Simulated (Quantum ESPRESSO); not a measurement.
# Bands by layer and vacuum level of an H-terminated C(111) film of 8 planes, part 2 of 3

Aim: the bands that angle-resolved photoemission would see on an H-terminated C(111) film of 8 planes, and the vacuum level.

Quantum ESPRESSO 7.5; DFT, PBEsol, plane waves, ultrasoft GBRV pseudopotentials, scalar-relativistic.

So far, gap on the k-mesh (eV): step 2 (relaxation) 2.86.

**3. Self-consistent run**

The self-consistent run comes first.

Contents of scf.in:

```
&control
  calculation = 'scf'
  prefix = 'pes'
  outdir = './tmp'
  pseudo_dir = './pp'
  tprnfor = .true.
/
&system
  ibrav = 0
  nat = 10
  ntyp = 2
  ecutwfc = 40.0
  ecutrho = 200.0
  occupations = 'smearing'
  nbnd = 27
  smearing = 'fd'
  degauss = 0.00147
/
&electrons
  conv_thr = 6e-08
  mixing_beta = 0.3
  electron_maxstep = 120
  mixing_mode = 'local-TF'
/
ATOMIC_SPECIES
H 1.0080 h_pbesol_v1.4.uspp.F.UPF
C 12.0110 c_pbesol_v1.2.uspp.F.UPF
CELL_PARAMETERS angstrom
 2.522250140 0.000000000 0.000000000
 1.261125070 2.184331680 0.000000000
 0.000000000 0.000000000 22.913078700
ATOMIC_POSITIONS crystal
H 0.000000000 0.000000000 0.693526170
C 0.000000000 0.000000000 0.644756310
C 0.666666670 0.666666670 0.623629210
C 0.666666670 0.666666670 0.556174480
C 0.333333330 0.333333330 0.533704690
C 0.333333330 0.333333330 0.466295310
C 0.000000000 0.000000000 0.443825520
C 0.000000000 0.000000000 0.376370790
C 0.666666670 0.666666670 0.355243690
H 0.666666670 0.666666670 0.306473830
K_POINTS automatic
12 12 1 0 0 0
```

Launch:

```
$ OMP_NUM_THREADS=1 mpirun -n 4 pw.x -nk 4 -in scf.in > scf.out
```

What it wrote:

```text
[banner, memory and clock lines left out]
Program PWSCF v.7.5 starts

          URL

     Message from routine setup:
     using ibrav=0 with symmetry is DISCOURAGED, use correct ibrav instead

     G-vector sticks info

     bravais-lattice index     =            0
     lattice parameter (alat)  =       4.7664  a.u.
     unit-cell volume          =     851.8964 (a.u.)^3
     number of atoms/cell      =           10
     number of atomic types    =            2
     number of electrons       =        34.00
     number of Kohn-Sham states=           27
     kinetic-energy cutoff     =      40.0000  Ry
     charge density cutoff     =     200.0000  Ry
     scf convergence threshold =      6.0E-08
     mixing beta               =       0.3000
     number of iterations used =            8  local-TF  mixing
     Exchange-correlation= SLA  PW   PSX  PSC
                           (   1   4  10   8   0   0   0)

     celldm(1)=   4.766362  celldm(2)=   0.000000  celldm(3)=   0.000000
     celldm(4)=   0.000000  celldm(5)=   0.000000  celldm(6)=   0.000000

     crystal axes: (cart. coord. in units of alat)
               a(1) = (   1.000000   0.000000   0.000000 )
               a(2) = (   0.500000   0.866025   0.000000 )
               a(3) = (   0.000000   0.000000   9.084380 )

     reciprocal axes: (cart. coord. in units 2 pi/alat)
               b(1) = (  1.000000 -0.577351  0.000000 )
               b(2) = (  0.000000  1.154701  0.000000 )
               b(3) = (  0.000000  0.000000  0.110079 )

     PseudoPot. # 1 for H  read from file:
     ./pp/h_pbesol_v1.4.uspp.F.UPF
     Pseudo is Ultrasoft, Zval =  1.0
     Generated by new atomic code, or converted to UPF format
     Using radial grid of  615 points,  2 beta functions with:
                l(1) =   0
                l(2) =   0
     Q(r) pseudized with  8 coefficients,  rinner =    0.700

     PseudoPot. # 2 for C  read from file:
     ./pp/c_pbesol_v1.2.uspp.F.UPF
     Pseudo is Ultrasoft + core correction, Zval =  4.0
     Generated by new atomic code, or converted to UPF format
     Using radial grid of  721 points,  4 beta functions with:
                l(1) =   0
                l(2) =   0
                l(3) =   1
                l(4) =   1
     Q(r) pseudized with  8 coefficients,  rinner =    1.100   1.100   1.100

     atomic species   valence    mass     pseudopotential
     H                 1.00     1.00800     H ( 1.00)
     C                 4.00    12.01100     C ( 1.00)

     12 Sym. Ops., with inversion, found ( 6 have fractional translation)

   Cartesian axes

     site n.     atom                  positions (alat units)
         1        H      tau(   1) = (   0.0000000   0.0000000   6.3002553  )
         2        C      tau(   2) = (   0.0000000   0.0000000   5.8572113  )
         3        C      tau(   3) = (   1.0000000   0.5773500   5.6652847  )
         4        C      tau(   4) = (   1.0000000   0.5773500   5.0525003  )
         5        C      tau(   5) = (   0.5000000   0.2886750   4.8483762  )
         6        C      tau(   6) = (   0.5000000   0.2886750   4.2360038  )
         7        C      tau(   7) = (   0.0000000   0.0000000   4.0318797  )
         8        C      tau(   8) = (   0.0000000   0.0000000   3.4190953  )
         9        C      tau(   9) = (   1.0000000   0.5773500   3.2271687  )
        10        H      tau(  10) = (   1.0000000   0.5773500   2.7841247  )

     number of k points=    19  Fermi-Dirac smearing, width (Ry)=  0.0015
                       cart. coord. in units 2pi/alat
        k(    1) = (   0.0000000   0.0000000   0.0000000), wk =   0.0138889
        k(    2) = (   0.0000000   0.0962251   0.0000000), wk =   0.0833333
        k(    3) = (   0.0000000   0.1924502   0.0000000), wk =   0.0833333
        k(    4) = (   0.0000000   0.2886753   0.0000000), wk =   0.0833333
        k(    5) = (   0.0000000   0.3849004   0.0000000), wk =   0.0833333
        k(    6) = (   0.0000000   0.4811254   0.0000000), wk =   0.0833333
        k(    7) = (   0.0000000  -0.5773505   0.0000000), wk =   0.0416667
        k(    8) = (   0.0833333   0.1443376   0.0000000), wk =   0.0833333
        k(    9) = (   0.0833333   0.2405627   0.0000000), wk =   0.1666667
        k(   10) = (   0.0833333   0.3367878   0.0000000), wk =   0.1666667
        k(   11) = (   0.0833333   0.4330129   0.0000000), wk =   0.1666667
        k(   12) = (   0.0833333  -0.6254631   0.0000000), wk =   0.1666667
        k(   13) = (   0.1666667   0.2886753   0.0000000), wk =   0.0833333
        k(   14) = (   0.1666667   0.3849004   0.0000000), wk =   0.1666667
        k(   15) = (   0.1666667  -0.6735756   0.0000000), wk =   0.1666667
        k(   16) = (   0.1666667  -0.5773505   0.0000000), wk =   0.0833333
        k(   17) = (   0.2500000  -0.7216882   0.0000000), wk =   0.0833333
        k(   18) = (   0.2500000  -0.6254631   0.0000000), wk =   0.1666667
        k(   19) = (   0.3333333  -0.5773505   0.0000000), wk =   0.0277778

     Dense  grid:    40839 G-vectors     FFT dimensions: (  24,  24, 200)

     Smooth grid:    29287 G-vectors     FFT dimensions: (  24,  24, 180)

     Initial potential from superposition of free atoms

     starting charge      33.9997, renormalised to      34.0000

     negative rho (up, down):  3.661E-04 0.000E+00
     Starting wfcs are   34 randomized atomic wfcs

     per-process dynamical memory:    39.3 Mb

     Self-consistent Calculation

     iteration #  1     ecut=    40.00 Ry     beta= 0.30
     Davidson diagonalization with overlap
     ethr =  1.00E-02,  avg # of iterations =  3.3

     negative rho (up, down):  8.701E-07 0.000E+00

     total energy              =     -94.30663669 Ry
     estimated scf accuracy    <       0.73828605 Ry

     iteration #  2     ecut=    40.00 Ry     beta= 0.30
     Davidson diagonalization with overlap
     ethr =  2.17E-03,  avg # of iterations =  1.1

     total energy              =     -94.08870910 Ry
     estimated scf accuracy    <       0.48235905 Ry

     iteration #  3     ecut=    40.00 Ry     beta= 0.30
     Davidson diagonalization with overlap
     ethr =  1.42E-03,  avg # of iterations =  5.3

     total energy              =     -94.14157273 Ry
     estimated scf accuracy    <       0.05753449 Ry

     iteration #  4     ecut=    40.00 Ry     beta= 0.30
     Davidson diagonalization with overlap
     ethr =  1.69E-04,  avg # of iterations =  7.2

     total energy              =     -94.13680181 Ry
     estimated scf accuracy    <       0.06073615 Ry

     iteration #  5     ecut=    40.00 Ry     beta= 0.30
[...]
estimated scf accuracy    <       0.00210645 Ry

     iteration # 12     ecut=    40.00 Ry     beta= 0.30
     Davidson diagonalization with overlap
     ethr =  5.55E-06,  avg # of iterations =  7.8

     negative rho (up, down):  8.707E-04 0.000E+00

     total energy              =     -94.12740010 Ry
     estimated scf accuracy    <       0.00175175 Ry

     iteration # 13     ecut=    40.00 Ry     beta= 0.30
     Davidson diagonalization with overlap
     ethr =  5.15E-06,  avg # of iterations =  5.0

     negative rho (up, down):  1.265E-03 0.000E+00

     total energy              =     -94.12777287 Ry
     estimated scf accuracy    <       0.00040221 Ry

     iteration # 14     ecut=    40.00 Ry     beta= 0.30
     Davidson diagonalization with overlap
     ethr =  1.18E-06,  avg # of iterations =  6.7

     negative rho (up, down):  9.200E-04 0.000E+00

     total energy              =     -94.12776307 Ry
     estimated scf accuracy    <       0.00006846 Ry

     iteration # 15     ecut=    40.00 Ry     beta= 0.30
     Davidson diagonalization with overlap
     ethr =  2.01E-07,  avg # of iterations =  5.7

     negative rho (up, down):  8.067E-04 0.000E+00

     total energy              =     -94.12779348 Ry
     estimated scf accuracy    <       0.00007572 Ry

     iteration # 16     ecut=    40.00 Ry     beta= 0.30
     Davidson diagonalization with overlap
     ethr =  2.01E-07,  avg # of iterations =  2.1

     negative rho (up, down):  4.527E-04 0.000E+00

     total energy              =     -94.12778484 Ry
     estimated scf accuracy    <       0.00002941 Ry

     iteration # 17     ecut=    40.00 Ry     beta= 0.30
     Davidson diagonalization with overlap
     ethr =  8.65E-08,  avg # of iterations =  6.2

     negative rho (up, down):  1.797E-04 0.000E+00

     total energy              =     -94.12778937 Ry
     estimated scf accuracy    <       0.00000110 Ry

     iteration # 18     ecut=    40.00 Ry     beta= 0.30
     Davidson diagonalization with overlap
     ethr =  3.24E-09,  avg # of iterations =  5.9

     negative rho (up, down):  1.746E-04 0.000E+00

     total energy              =     -94.12778955 Ry
     estimated scf accuracy    <       0.00000010 Ry

     iteration # 19     ecut=    40.00 Ry     beta= 0.30
     Davidson diagonalization with overlap
     ethr =  2.95E-10,  avg # of iterations =  2.2

     negative rho (up, down):  1.534E-04 0.000E+00

     End of self-consistent calculation

          k = 0.0000 0.0000 0.0000 (  3651 PWs)   bands (ev):

   -18.2954 -17.3642 -15.8126 -13.9160  -9.7748  -7.3789  -4.2854  -1.1313
     0.2850   0.2850   0.8333   0.8333   1.5035   1.6846   1.6846   2.5440
     2.5440   5.4023   5.5031   6.4268   7.2837   8.6609   8.9821   8.9821
     9.3401  10.0745  10.0745

          k = 0.0000 0.0962 0.0000 (  3653 PWs)   bands (ev):

   -18.1247 -17.1954 -15.6476 -13.7578  -9.6188  -7.2402  -4.1799  -1.0988
    -0.5704  -0.1040   0.0309   0.4917   0.8969   1.4001   1.4306   1.8557
     2.2959   5.5859   5.6496   6.5906   7.4930   8.6051   9.1685   9.3481
     9.7573   9.9378  10.4820

          k = 0.0000 0.1925 0.0000 (  3622 PWs)   bands (ev):

   -17.6143 -16.6910 -15.1550 -13.2858  -9.1645  -6.8424  -3.9056  -2.5643
    -1.9602  -0.9517  -0.9432  -0.8769  -0.2949   0.0990   0.6976   1.2744
     1.6573   6.0737   6.1081   7.1256   8.0556   8.4236   9.2741   9.8141
    10.2457  10.3549  10.8091

          k = 0.0000 0.2887 0.0000 (  3618 PWs)   bands (ev):

   -16.7704 -15.8579 -14.3436 -12.5112  -8.4828  -6.3041  -4.9651  -4.2267
    -3.5163  -2.9906  -1.8905  -1.8425  -1.1507  -0.9225  -0.1063   0.7927
     0.8974   6.7584   6.8695   7.9657   8.1578   9.0649   9.1243  10.0422
    10.4390  11.0721  11.1945

          k = 0.0000 0.3849 0.0000 (  3644 PWs)   bands (ev):

   -15.6066 -14.7130 -13.2382 -11.4719  -8.1139  -7.3489  -6.1838  -5.9540
    -4.7025  -4.1219  -2.8456  -2.5653  -1.8558  -1.2325  -0.7839   0.2063
     0.2439   7.2752   7.7774   8.2753   8.7696   9.5585   9.9001  10.3926
    10.7048  11.0807  11.6051

          k = 0.0000 0.4811 0.0000 (  3644 PWs)   bands (ev):

   -14.1594 -13.3145 -11.9764 -10.5619  -9.3195  -9.1205  -7.9048  -6.3735
[...]
11.3309  11.5857  12.0728

          k = 0.0000-0.5774 0.0000 (  3664 PWs)   bands (ev):

[...]
11.1938  11.7419  12.1604

          k = 0.0833 0.1443 0.0000 (  3625 PWs)   bands (ev):

[...]
10.2183  10.4279  10.6229

          k = 0.0833 0.2406 0.0000 (  3613 PWs)   bands (ev):

[...]
10.5328  10.9140  11.3965

          k = 0.0833 0.3368 0.0000 (  3636 PWs)   bands (ev):

[...]
10.8841  11.1295  11.8205

          k = 0.0833 0.4330 0.0000 (  3645 PWs)   bands (ev):

[...]
11.1996  11.2869  11.8413

          k = 0.0833-0.6255 0.0000 (  3654 PWs)   bands (ev):

[...]
11.5274  11.8917  12.4943

          k = 0.1667 0.2887 0.0000 (  3639 PWs)   bands (ev):

[...]
11.0152  12.0352  12.1695

          k = 0.1667 0.3849 0.0000 (  3640 PWs)   bands (ev):

[...]
11.7553  12.0243  12.2740

          k = 0.1667-0.6736 0.0000 (  3646 PWs)   bands (ev):

[...]
12.0094  12.2312  12.3003

          k = 0.1667-0.5774 0.0000 (  3646 PWs)   bands (ev):

[...]
12.1484  12.4886  12.6688

          k = 0.2500-0.7217 0.0000 (  3645 PWs)   bands (ev):

[...]
-5.4696  -5.3233  -4.4410  -4.0084  -4.0078  -3.1081  -2.2442  -1.5434
    -0.5464   8.8012   9.1806   9.8647  10.4458  11.6873  11.7726  11.7998
    11.9780  12.8574  13.4987

          k = 0.2500-0.6255 0.0000 (  3668 PWs)   bands (ev):

   -12.3512 -11.6568 -10.8097  -9.7866  -9.4464  -8.6748  -8.1382  -7.4951
    -6.1163  -5.5532  -5.4162  -4.2366  -3.8288  -2.7939  -2.5385  -1.8265
    -1.3409   8.9804   9.5883  10.1947  10.6244  11.5576  11.8929  12.6439
    13.0354  13.6591  13.8564

          k = 0.3333-0.5774 0.0000 (  3633 PWs)   bands (ev):

   -11.0611 -11.0267 -11.0267  -9.7447  -9.7447  -8.5305  -8.1430  -8.1430
    -6.3678  -5.8682  -5.8682  -5.4272  -2.8642  -2.8642  -2.3929  -2.0771
    -2.0771   9.2195   9.9495   9.9495  10.1449  11.9428  11.9428  13.2296
    13.4091  13.4091  15.3665

     the Fermi energy is     4.9221 ev

!    total energy              =     -94.12778959 Ry
     estimated scf accuracy    <       0.00000003 Ry
     smearing contrib. (-TS)   =      -0.00000000 Ry
     internal energy E=F+TS    =     -94.12778959 Ry

     The total energy is F=E-TS. E is the sum of the following terms:
     one-electron contribution =   -2023.28177621 Ry
     hartree contribution      =    1023.69457806 Ry
     xc contribution           =     -30.64006956 Ry
     ewald contribution        =     936.09947813 Ry

     convergence has been achieved in  19 iterations

     negative rho (up, down):  1.534E-04 0.000E+00

     Forces acting on atoms (cartesian axes, Ry/au):

     atom    1 type  1   force =    -0.00000000   -0.00000000    0.00044366
     atom    2 type  2   force =     0.00000000    0.00000000   -0.00062107
     atom    3 type  2   force =     0.00000000    0.00000000    0.00015980
     atom    4 type  2   force =     0.00000000    0.00000000   -0.00586892
     atom    5 type  2   force =    -0.00000000    0.00000000    0.00017304
     atom    6 type  2   force =     0.00000000   -0.00000000   -0.00017304
     atom    7 type  2   force =     0.00000000   -0.00000000    0.00586892
     atom    8 type  2   force =     0.00000000    0.00000000   -0.00015980
     atom    9 type  2   force =     0.00000000    0.00000000    0.00062107
     atom   10 type  1   force =     0.00000000    0.00000000   -0.00044366

     Total force =     0.008376     Total SCF correction =     0.000207

     XML data file, charge density, pseudopotentials, collected wavefunctions

                                        0.00s GPU  (     542 calls)
```

Elapsed: 21 s, on 4 MPI ranks of Arm Neoverse V2, shared host.

This step gave:

```
gap on the k-mesh : 2.858 eV
```

**4. Planar potential and vacuum level**

pp.x writes the bare plus Hartree potential and average.x takes its planar mean, whose flat part in the vacuum is the vacuum level.

Contents of pp.in:

```
&inputpp
  prefix = 'pes'
  outdir = './tmp'
  filplot = 'v.dat'
  plot_num = 11
/
```

Contents of average.in:

```
1
v.dat
1.0
400
3
3.779
```

Launch:

```
$ OMP_NUM_THREADS=1 pp.x -in pp.in > pp.out
$ OMP_NUM_THREADS=1 average.x < average.in > average.out
```

What it wrote:

```text
[banner, memory and clock lines left out]
Program POST-PROC v.7.5 starts

          URL

     ./tmp/pes.save/

     IMPORTANT: XC functional enforced from input :
     Exchange-correlation= PBESOL
                           (   1   4  10   8   0   0   0)
     Any further DFT definition will be discarded
     Please, verify this is what you really want

     G-vector sticks info

     negative rho (up, down):  1.534E-04 0.000E+00

     Calling punch_plot, plot_num =  11
     Writing data to file  v.dat
     Message from routine chdens:
     namelist plot not found or invalid, exiting
```

The job ended after 1.2 s (1 MPI rank).

This step gave:

```yaml
ionisation_potential_upper_face: 3.7 eV
upper_vacuum_level_less_the_lowest_empty_level_kohn_sham_affinity: 0.8417 eV
ionisation_potential_lower_face: 3.7 eV
```

The planar mean, electrostatic potential oscillates, so the rows of the table below give means over windows of 2 Å about each position, cut where the curve ends. Its maxima inside the range that stand out by 2 % of the span (Å: eV): 9.4: -1.09, 11.5: -1.05, 13.5: -1.09. Its minima: 8.4: -20.5, 10.4: -19.9, 12.5: -19.9, 14.5: -20.5.

From the valence-band maximum. Planar mean, electrostatic potential against z; means over each step:

| z (Å) | planar mean, electrostatic potential (eV) |
| --- | --- |
| 0 | 3.70 |
| 2 | 3.70 |
| 4 | 3.70 |
| 6 | 2.85 |
| 8 | -10.1 |
| 10 | -10.7 |
| 12 | -10.6 |
| 14 | -10.7 |
| 16 | -0.0201 |
| 18 | 3.66 |
| 20 | 3.70 |
| 22 | 3.70 |

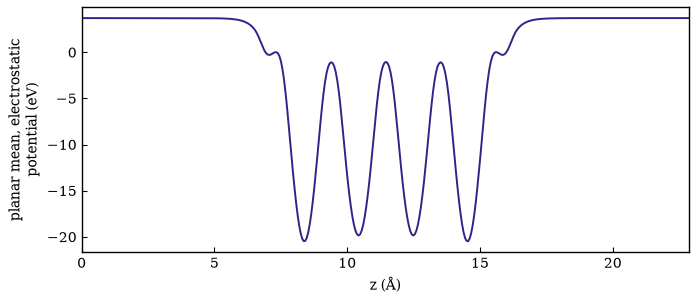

Planar mean, electrostatic potential against z.

(Continued in part 3 of 3.)

[Logs are printed without paths, hosts, clocks, repeated set-up lines and the standing remarks that a program may print on its own settings, such as how far it seeks lower states.]

[Hosts, paths, dates, database ids (printed as entryN), source tags and the programs' standing remarks are cut or masked in the printed files.]

[Maps of the electrostatic potential energy from the unnamed code leave out the sawtooth potential of an applied field or a dipole correction, so their vacuum need not be flat; work functions include it.]
